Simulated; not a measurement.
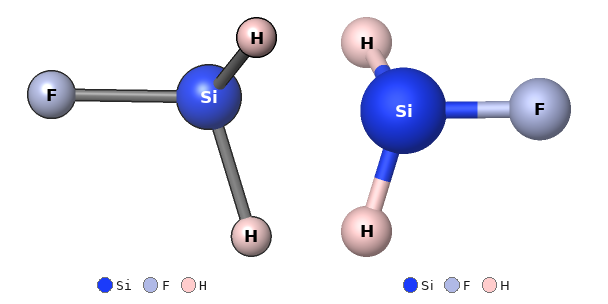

Two views of one molecule.

The species is neutral and a spin doublet. Computed geometry: PBE0-D4/def2-TZVP optimisation.

**Which formula does it have?**

FH₂Si, 4 atoms: 1 fluorine, 2 hydrogen and 1 silicon.

**How many sets of symmetry-equivalent atoms are there?**

3: 1 Si, 1 F, 2 H.

**Give the symmetry (Schoenflies symbol).**

Cs.

**How many bonds of each kind are drawn?**

2 Si–H, 1 F–Si. Sticks follow a distance rule.

The parts below concern this one geometry. Atoms keep their numbers from picture to picture.

## Shape

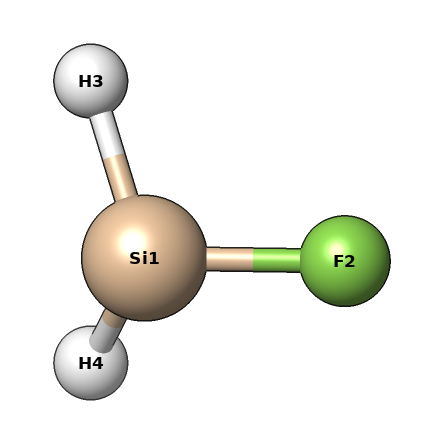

The atoms are numbered.

Estimate the angles F2–Si1–H3, H3–Si1–H4.

| angle | degrees |
| --- | --- |
| F2–Si1–H3 | 107.9 |
| H3–Si1–H4 | 111.5 |

## Electronic properties

Method: UHF-CCSD(T), frozen core/def2-TZVPP.

What does the calculation give?

- ⟨S²⟩ of the determinant: 0.754
- T1 diagnostic: 0.014

## Vibrations

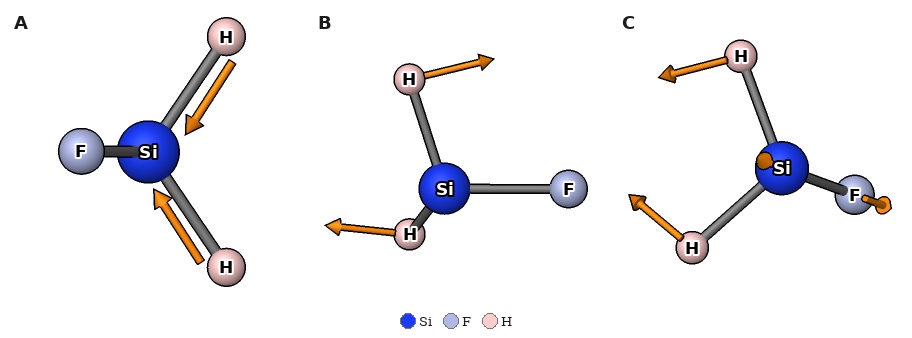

3 normal modes of one molecule or complex, as arrows. Harmonic vibrations computed with UKS PBE0-D4/def2-TZVP at a stationary point of the same level.

**Match the panels to the wavenumbers 704 cm⁻¹, 877 cm⁻¹, 2177 cm⁻¹.**

A: 2177 cm⁻¹, in-phase stretching of 2 Si–H bonds
B: 704 cm⁻¹, F–Si–H bending
C: 877 cm⁻¹

## Thermal motion

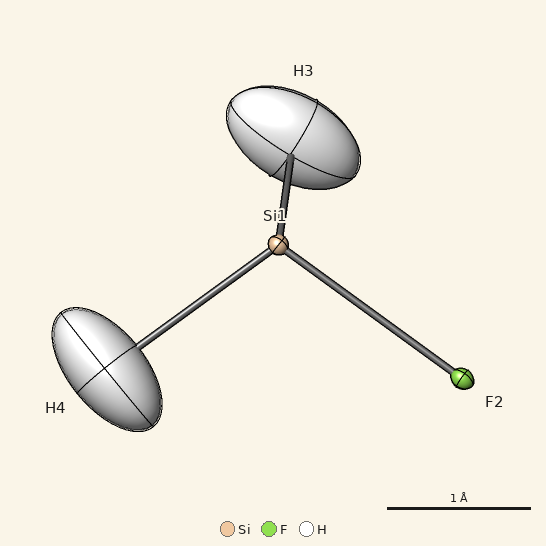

Displacement ellipsoids at the 50 % level, enlarged 2 times, from the internal vibrations of the free molecule (harmonic, no overall translation or rotation; no half-axis is drawn under 0.075 Å). Vibrations computed with UKS PBE0-D4/def2-TZVP. Temperature: 600 K.

**Which atom has the largest mean-square displacement?**

H3, H4, with U_eq = 0.0153 Å².

**Does H3 move more along its bond or across it?**

Across it: the root-mean-square amplitude is 0.087 Å along the bond and up to 0.166 Å across, since bending and torsion are softer than stretching.

List U_eq and the three principal root-mean-square amplitudes for each kind of atom.

| atom | U_eq (Å²) | rms amplitudes (Å) |
| --- | --- | --- |
| Si1 | 0.00019 | 0.010, 0.010, 0.019 |
| F2 | 0.00032 | 0.006, 0.010, 0.028 |
| H3, H4 | 0.0153 | 0.086, 0.105, 0.166 |

## Dipole moment

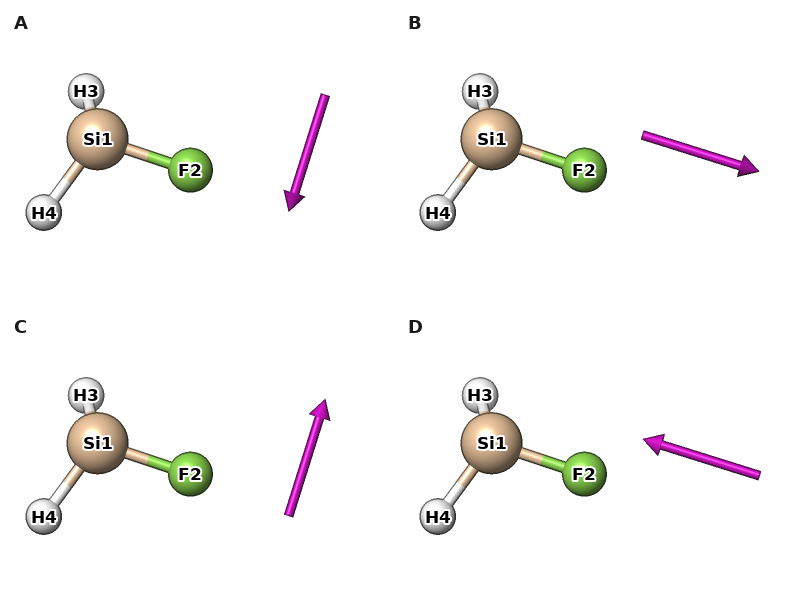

The same molecule four times, each with an arrow. Properties computed with UKS PBE0-D4/def2-TZVP.

**Which arrow points along the dipole moment, from the negative to the positive end?**

D. The dipole moment is 1.21 D; it points from the side of F2 to the side of H3, H4 (the outermost atoms at the two ends).

Wall times with 4 atoms in the input: PBE0-D4/def2-TZVP relaxation, 1.6 s; CCSD(T)/def2-TZVPP, 1.9 s; PBE0-D4/def2-TZVP vibrational analysis, 5.5 s. They ran on 4 threads of Intel Xeon 6975P-C. Launch command: `dft run in.yaml --threads 4 --pin off --events-out ev --progress --plain --max-ram 9574MiB`. Each time covers all that its run computed. The hosts were shared with other jobs. The program was a development build.
